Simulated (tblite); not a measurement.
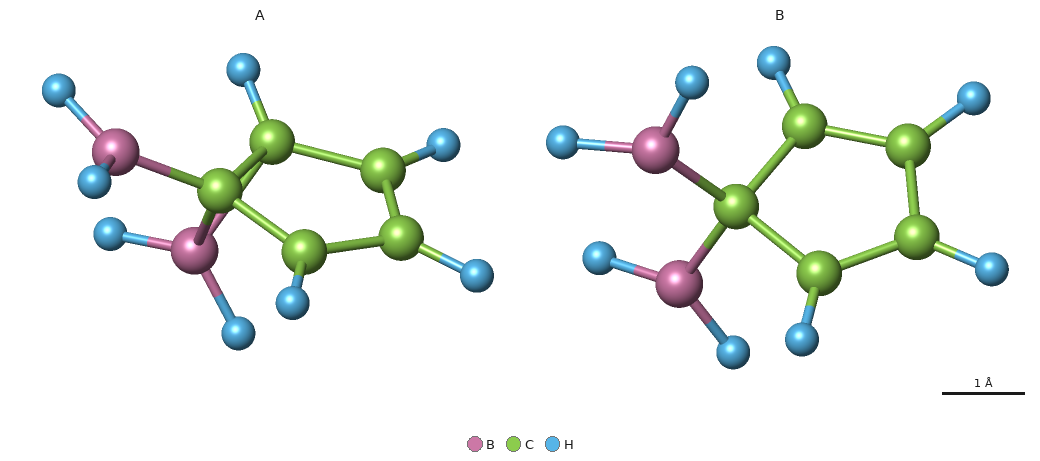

Two geometries of C5H8B2, drawn at one scale. One is the start of a relaxation, the other its converged end. The picture is a ball-and-stick view, seen face on.

All numbers below come from GFN2-xTB geometry optimisation, gas phase in tblite 0.8.0. 

Which of the two is the end point?

Structure A is the relaxed one. The atom that moves furthest after the best rigid fit is an H atom (1.60 Å). By element the largest moves are H 1.60 Å, B 0.62 Å, C 0.43 Å. Some distances before and after: B–C 2.503 → 1.684 Å, B–C 1.570 → 1.734 Å, C–C 1.328 → 1.413 Å, C–C 1.499 → 1.430 Å. Bond angles that change, for instance: B–C–C 109.2° → 62.5°, B–C–C 112.1° → 126.1°, C–B–H 122.2° → 117.6°. After 94 geometry steps the energy has fallen by 87.7 kJ/mol.

Cost: the GFN2-xTB geometry optimisation behind this (15 atoms in its input) took 0.8 s of wall time on one thread of Arm Neoverse N1, with a peak memory of 0.18 GiB. The host was shared with other jobs.
